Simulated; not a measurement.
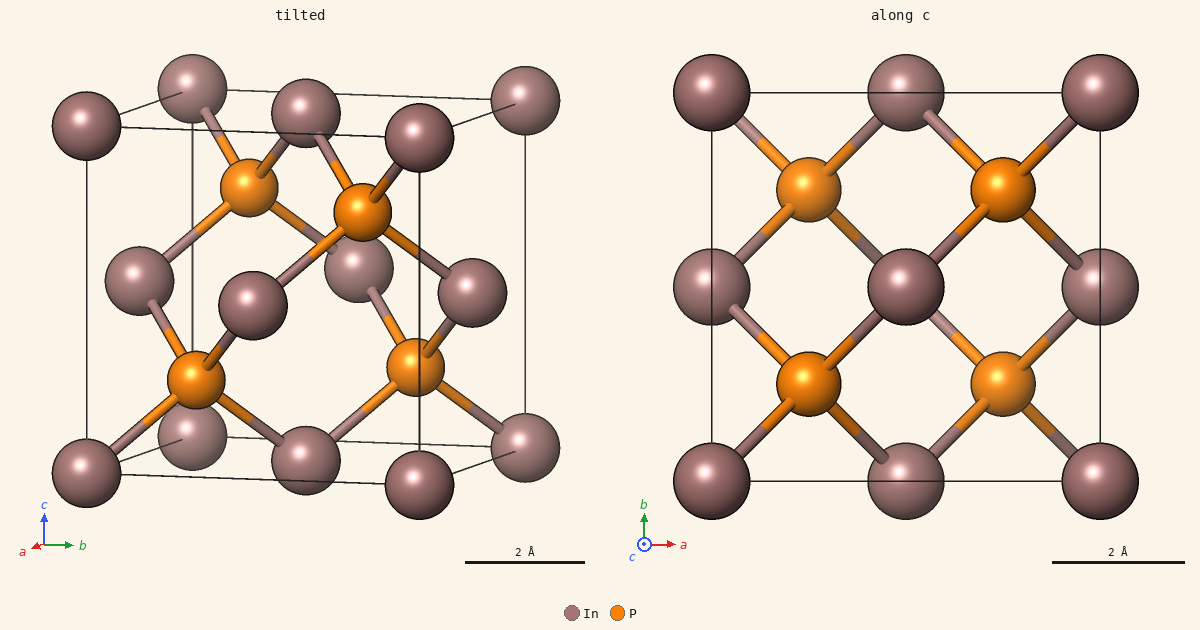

Crystal structure, ball-and-stick style, seen slightly off an axis and along the c axis. The lines enclose the conventional unit cell; boundary atoms appear with their images.

InP, space group F-43m (No. 216), a = 5.91 Å, b = 5.91 Å, c = 5.91 Å, α = 90.00°, β = 90.00°, γ = 90.00°.

Level of theory and settings: DFT PBE0, scalar-relativistic, plane waves, PAW, a 420 eV plane-wave basis, k-points about 0.31 Å⁻¹ apart, no spin polarisation.

What is the band gap, if any?

Answer. A semiconductor at this level, with a gap of 1.97 eV on the k-mesh (the true edges may lie between mesh points, so the gap can be somewhat smaller).

Source of the structure: a structure type filled with these elements by a generator (whether the compound takes this form wasn't checked). Earlier steps of the study, as a rule a relaxation of our own, may have changed the cell and positions, so they can lie some per cent off the listed ones. It went into a calculation with the program.

Run time: the PBE0 phonon run behind this took 79 s of wall time on 4 threads of Intel Xeon Platinum 8488C (Sapphire Rapids), with a peak memory of 2 GiB. The host was shared with other jobs. The program was a development build.
